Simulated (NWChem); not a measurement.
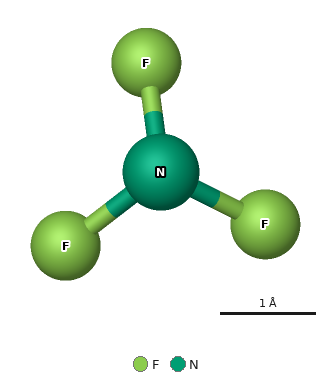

The input geometry (ball-and-stick view, seen on its broad side). Bond lengths as drawn: F–N 1.36 Å.

Single-point calculation of NF$_{3}$ (charge +1) (part 1 of 3)

- system: NF$_{3}$, charge +1, multiplicity 2
- method: MP2/cc-pVTZ, UHF (NWChem 7.3.0)

The geometry is that of the parent species in another charge or spin state. The geometry comes from this level: PBE0-D4/def2-TZVP.

Input
```
start mymol
memory stack 880 mb heap 220 mb global 1100 mb
charge 1
geometry units angstrom noautosym nocenter noautoz
  F        0.614010       0.000340       1.066930
  N        0.353420      -0.074150      -0.266250
  F       -0.636280      -1.006490      -0.312240
  F       -0.331150       1.080310      -0.488440
end
basis spherical bse
  F library cc-pVTZ
  N library cc-pVTZ
end
scf
  doublet
  uhf
  thresh 1e-08
  maxiter 80
end
mp2
  freeze core 4
  tight
end
task mp2 energy
```

Command:
```bash
nwchem mymol.nw > mymol.out
```

Output
```
Northwest Computational Chemistry Package (NWChem) 7.3.0
             --------------------------------------------------------

           Job information
           ---------------

    nwchem branch   = 7.3.0
    use scalapack   = T
    input           = mymol.nw
    prefix          = mymol.
    data base       = ./mymol.db
    status          = startup
    nproc           =        1

           Memory information
           ------------------

    heap     =     28835834 doubles =      220.0 Mbytes
    stack    =    115343359 doubles =      880.0 Mbytes
    global   =    144179200 doubles =     1100.0 Mbytes (distinct from heap & stack)
    total    =    288358393 doubles =     2200.0 Mbytes
    verify   = yes
    hardfail = no

           Directory information
           ---------------------

  0 permanent = .
  0 scratch   = .

                                NWChem Input Module
                                -------------------

 Scaling coordinates for geometry "geometry" by  1.889725989
 (inverse scale =  0.529177249)

                             Geometry "geometry" -> ""
                             -------------------------

 Output coordinates in angstroms (scale by  1.889725989 to convert to a.u.)

  No.       Tag          Charge          X              Y              Z
 ---- ---------------- ---------- -------------- -------------- --------------
    1 F                    9.0000     0.61401000     0.00034000     1.06693000
    2 N                    7.0000     0.35342000    -0.07415000    -0.26625000
    3 F                    9.0000    -0.63628000    -1.00649000    -0.31224000
    4 F                    9.0000    -0.33115000     1.08031000    -0.48844000

      Atomic Mass
      -----------

      F                 18.998400
      N                 14.003070

 Effective nuclear repulsion energy (a.u.)     134.2760693064

            Nuclear Dipole moment (a.u.)
            ----------------------------
        X                 Y               Z
 ---------------- ---------------- ----------------
    -1.3357339178     0.2804164394     1.0062790889

            XYZ format geometry
            -------------------
     4
 geometry
 F                     0.61401000     0.00034000     1.06693000
 N                     0.35342000    -0.07415000    -0.26625000
 F                    -0.63628000    -1.00649000    -0.31224000
 F                    -0.33115000     1.08031000    -0.48844000

 ==============================================================================
                                internuclear distances
 ------------------------------------------------------------------------------
       center one      |      center two      | atomic units |  angstroms
 ------------------------------------------------------------------------------
    2 N                |   1 F                |     2.57088  |     1.36045
    3 F                |   2 N                |     2.57092  |     1.36047
    4 F                |   2 N                |     2.57085  |     1.36043
 ------------------------------------------------------------------------------
                         number of included internuclear distances:          3
 ==============================================================================

 ==============================================================================
                                 internuclear angles
 ------------------------------------------------------------------------------
        center 1       |       center 2       |       center 3       |  degrees
 ------------------------------------------------------------------------------
    1 F                |   2 N                |   3 F                |   102.12
    1 F                |   2 N                |   4 F                |   102.12
    3 F                |   2 N                |   4 F                |   102.12
 ------------------------------------------------------------------------------
                            number of included internuclear angles:          3
 ==============================================================================

                      Basis "ao basis" -> "" (spherical)
                      -----
  [basis functions not shown]

 Summary of "ao basis" -> "" (spherical)
 ------------------------------------------------------------------------------
       Tag                 Description            Shells   Functions and Types
 ---------------- ------------------------------  ------  ---------------------
 F                          cc-pVTZ                 10       30   4s3p2d1f
 N                          cc-pVTZ                 10       30   4s3p2d1f

                                 NWChem SCF Module
                                 -----------------

  ao basis        = "ao basis"
  functions       =   120
  atoms           =     4
  alpha electrons =    17
  beta  electrons =    16
  charge          =   1.00
  wavefunction    = UHF
  input vectors   = atomic
  output vectors  = ./mymol.movecs
  use symmetry    = F
  symmetry adapt  = F

 Summary of "ao basis" -> "ao basis" (spherical)
 ------------------------------------------------------------------------------
       Tag                 Description            Shells   Functions and Types
 ---------------- ------------------------------  ------  ---------------------
 F                          cc-pVTZ                 10       30   4s3p2d1f
 N                          cc-pVTZ                 10       30   4s3p2d1f

 Forming initial guess at       0.0s

      Superposition of Atomic Density Guess
      -------------------------------------

 Sum of atomic energies:        -352.54536197

 Renormalizing density from      34.00 to     33

      Non-variational initial energy
      ------------------------------

 Total energy =    -346.456895
 1-e energy   =    -737.194983
 2-e energy   =     256.462019
 HOMO         =      -0.747555
 LUMO         =      -0.267220

 Starting SCF solution at       0.3s

 ----------------------------------------------
         Quadratically convergent UHF

 Convergence threshold     :          1.000E-08
 Maximum no. of iterations :           80
 Integral*density screening:          1.000E-10
 ----------------------------------------------

              iter       energy          gnorm     gmax       time
             ----- ------------------- --------- --------- --------
                 1     -351.8018252894  2.08D+00  3.84D-01      1.6
                 2     -352.1632806953  4.14D-01  8.41D-02      5.4
                 3     -352.1987751862  3.90D-02  1.22D-02      9.6
                 4     -352.1990786895  1.39D-03  4.23D-04     16.0
                 5     -352.1990804316  4.34D-06  1.09D-06     27.2
                 6     -352.1990804317  8.04D-10  2.31D-10     40.2

       Final UHF  results
       ------------------

         Total SCF energy =   -352.199080431657
      One electron energy =   -745.985871631173
      Two electron energy =    259.510721893105
 Nuclear repulsion energy =    134.276069306411

                       Sz =      0.5000
                 Sz(Sz+1) =      0.7500
                      S^2 =      0.7823

        Time for solution =     39.9s

          Final alpha eigenvalues
          -----------------------

              1
    1  -26.7591
    2  -26.7591
    3  -26.7590
    4  -16.3544
    5   -2.1610
    6   -2.0109
    7   -2.0108
    8   -1.5139
    9   -1.2402
   10   -1.2097
   11   -1.2097
   12   -1.0943
   13   -1.0943
   14   -1.0249
   15   -1.0199
   16   -1.0199
   17   -1.0000
   18   -0.1341
   19   -0.1341
   20   -0.0757
   21    0.2380
   22    0.2665
   23    0.2665
   24    0.3397
   25    0.5877
   26    0.5877
   27    0.5967

          Final beta eigenvalues
          ----------------------

              1
    1  -26.7508
    2  -26.7508
    3  -26.7508
    4  -16.3242
    5   -2.1316
    6   -1.9853
    7   -1.9853
    8   -1.4242
    9   -1.1858
   10   -1.1858
   11   -1.1310
   12   -1.0343
   13   -1.0343
   14   -1.0176
   15   -1.0158
   16   -1.0158
   17   -0.4030
   18   -0.0798
   19   -0.0798
   20   -0.0418
   21    0.2676
   22    0.2676
   23    0.3063
   24    0.3559
   25    0.6020
   26    0.6020
   27    0.6075

                    UHF Final Alpha Molecular Orbital Analysis
                    ------------------------------------------

 Vector    7  Occ=1.000000D+00  E=-2.010846D+00
              MO Center= -3.1D-01, -4.3D-01, -1.5D-01, r^2= 1.3D+00
   Bfn.  Coefficient  Atom+Function         Bfn.  Coefficient  Atom+Function
  ----- ------------  ---------------      ----- ------------  ---------------
    63      0.466488  3 F  s                 64      0.263103  3 F  s
    93     -0.244568  4 F  s                  3     -0.221862  1 F  s

 Vector    8  Occ=1.000000D+00  E=-1.513945D+00
              MO Center=  1.5D-01, -3.2D-02, -1.2D-01, r^2= 1.5D+00
   Bfn.  Coefficient  Atom+Function         Bfn.  Coefficient  Atom+Function
  ----- ------------  ---------------      ----- ------------  ---------------
    33      0.518772  2 N  s                  3     -0.192831  1 F  s
    63     -0.192822  3 F  s                 93     -0.192837  4 F  s
    34      0.169974  2 N  s                  4     -0.156225  1 F  s
    64     -0.156218  3 F  s                 94     -0.156230  4 F  s

 Vector    9  Occ=1.000000D+00  E=-1.240197D+00
              MO Center=  1.3D-01, -2.8D-02, -1.0D-01, r^2= 1.4D+00
   Bfn.  Coefficient  Atom+Function         Bfn.  Coefficient  Atom+Function
  ----- ------------  ---------------      ----- ------------  ---------------
    38      0.264122  2 N  px                40     -0.198979  2 N  pz
    35      0.192400  2 N  px                 8      0.191210  1 F  px
     5      0.152468  1 F  px                69     -0.152170  3 F  py

 Vector   10  Occ=1.000000D+00  E=-1.209671D+00
              MO Center=  1.9D-02, -1.4D-01,  1.2D-01, r^2= 1.6D+00
   Bfn.  Coefficient  Atom+Function         Bfn.  Coefficient  Atom+Function
  ----- ------------  ---------------      ----- ------------  ---------------
    10      0.224590  1 F  pz                40     -0.189590  2 N  pz
     7      0.177587  1 F  pz                38     -0.167988  2 N  px
    69      0.157700  3 F  py

 Vector   11  Occ=1.000000D+00  E=-1.209668D+00
              MO Center= -6.8D-02,  1.5D-01, -8.0D-02, r^2= 1.6D+00
   Bfn.  Coefficient  Atom+Function         Bfn.  Coefficient  Atom+Function
  ----- ------------  ---------------      ----- ------------  ---------------
    39      0.249038  2 N  py                68     -0.186192  3 F  px
     9      0.180721  1 F  py                99     -0.177829  4 F  py
    36      0.171885  2 N  py                98      0.169674  4 F  px

 Vector   12  Occ=1.000000D+00  E=-1.094322D+00
              MO Center= -4.4D-02, -9.6D-03,  1.9D-01, r^2= 1.8D+00
   Bfn.  Coefficient  Atom+Function         Bfn.  Coefficient  Atom+Function
  ----- ------------  ---------------      ----- ------------  ---------------
     8      0.274580  1 F  px                98     -0.223823  4 F  px
     5      0.221260  1 F  px                68     -0.219384  3 F  px
    95     -0.180281  4 F  px                65     -0.175933  3 F  px
    11      0.164100  1 F  px                69      0.159818  3 F  py

 Vector   13  Occ=1.000000D+00  E=-1.094320D+00
              MO Center= -1.9D-01,  5.8D-02, -1.7D-02, r^2= 1.8D+00
   Bfn.  Coefficient  Atom+Function         Bfn.  Coefficient  Atom+Function
  ----- ------------  ---------------      ----- ------------  ---------------
    70      0.270569  3 F  pz               100     -0.257725  4 F  pz
     9     -0.230963  1 F  py                67      0.218252  3 F  pz
    97     -0.207959  4 F  pz                 6     -0.187029  1 F  py
    73      0.161736  3 F  pz                98      0.160773  4 F  px
   103     -0.154407  4 F  pz

 Vector   14  Occ=1.000000D+00  E=-1.024864D+00
              MO Center= -1.1D-01,  2.3D-02,  8.4D-02, r^2= 1.9D+00
   Bfn.  Coefficient  Atom+Function         Bfn.  Coefficient  Atom+Function
  ----- ------------  ---------------      ----- ------------  ---------------
     9      0.296633  1 F  py                 6      0.236177  1 F  py
    70      0.221136  3 F  pz               100     -0.195993  4 F  pz
    12      0.185468  1 F  py                98     -0.177664  4 F  px
    67      0.176067  3 F  pz                97     -0.156047  4 F  pz
    69     -0.153458  3 F  py

 Vector   15  Occ=1.000000D+00  E=-1.019923D+00
              MO Center= -1.2D-02,  1.6D-01,  1.1D-01, r^2= 1.9D+00
   Bfn.  Coefficient  Atom+Function         Bfn.  Coefficient  Atom+Function
  ----- ------------  ---------------      ----- ------------  ---------------
   100      0.277511  4 F  pz                 8      0.233910  1 F  px
    97      0.221252  4 F  pz                 5      0.185911  1 F  px
   103      0.174546  4 F  pz                70      0.171947  3 F  pz
     9     -0.153781  1 F  py

 Vector   16  Occ=1.000000D+00  E=-1.019919D+00
              MO Center= -1.5D-01, -1.3D-01,  1.2D-02, r^2= 1.9D+00
   Bfn.  Coefficient  Atom+Function         Bfn.  Coefficient  Atom+Function
  ----- ------------  ---------------      ----- ------------  ---------------
    69      0.264631  3 F  py                66      0.208313  3 F  py
    99      0.206462  4 F  py                70      0.194519  3 F  pz
     8      0.186925  1 F  px                 9      0.186174  1 F  py
    96      0.163615  4 F  py                72      0.161635  3 F  py
    98      0.161858  4 F  px                67      0.155136  3 F  pz

 Vector   17  Occ=1.000000D+00  E=-9.999757D-01
              MO Center=  9.6D-02, -2.0D-02, -7.3D-02, r^2= 1.6D+00
   Bfn.  Coefficient  Atom+Function         Bfn.  Coefficient  Atom+Function
  ----- ------------  ---------------      ----- ------------  ---------------
    38      0.252544  2 N  px                34      0.196948  2 N  s
    68     -0.194880  3 F  px                98     -0.192721  4 F  px
    35      0.190796  2 N  px                40     -0.190257  2 N  pz
     8     -0.185959  1 F  px                33      0.157609  2 N  s
    65     -0.155639  3 F  px                95     -0.154792  4 F  px

 Vector   18  Occ=0.000000D+00  E=-1.341268D-01
              MO Center=  2.1D-01, -1.8D-01, -2.2D-01, r^2= 1.4D+00
   Bfn.  Coefficient  Atom+Function         Bfn.  Coefficient  Atom+Function
  ----- ------------  ---------------      ----- ------------  ---------------
    42      0.596251  2 N  py                64      0.459323  3 F  s
    39      0.393851  2 N  py                41      0.336143  2 N  px
    71      0.314037  3 F  px                43      0.279962  2 N  pz
    36      0.265967  2 N  py                 4     -0.257388  1 F  s
    72      0.242888  3 F  py                13      0.233343  1 F  pz

 Vector   19  Occ=0.000000D+00  E=-1.341149D-01
              MO Center=  3.0D-01,  7.1D-02, -1.6D-01, r^2= 1.4D+00
   Bfn.  Coefficient  Atom+Function         Bfn.  Coefficient  Atom+Function
  ----- ------------  ---------------      ----- ------------  ---------------
    43      0.525302  2 N  pz                42     -0.420021  2 N  py
    94      0.413776  4 F  s                  4     -0.381739  1 F  s
    40      0.346982  2 N  pz                13      0.322671  1 F  pz
   102     -0.320639  4 F  py                41      0.307528  2 N  px
    39     -0.277428  2 N  py                37      0.234315  2 N  pz

 Vector   20  Occ=0.000000D+00  E=-7.567702D-02
              MO Center= -2.1D-02,  4.7D-03,  1.6D-02, r^2= 1.5D+00
   Bfn.  Coefficient  Atom+Function         Bfn.  Coefficient  Atom+Function
  ----- ------------  ---------------      ----- ------------  ---------------
    34      0.891003  2 N  s                 33      0.511511  2 N  s
    41     -0.405824  2 N  px                 4     -0.373567  1 F  s
    64     -0.373432  3 F  s                 94     -0.373716  4 F  s
    13      0.339529  1 F  pz               102      0.332876  4 F  py
    43      0.305729  2 N  pz                72     -0.301937  3 F  py
```

Time and hardware: the NWChem run behind this (4 atoms in its input) took 47 s (wall time) on one thread of AMD EPYC 9B45 (Zen 5). The host was shared, so the time is rough.
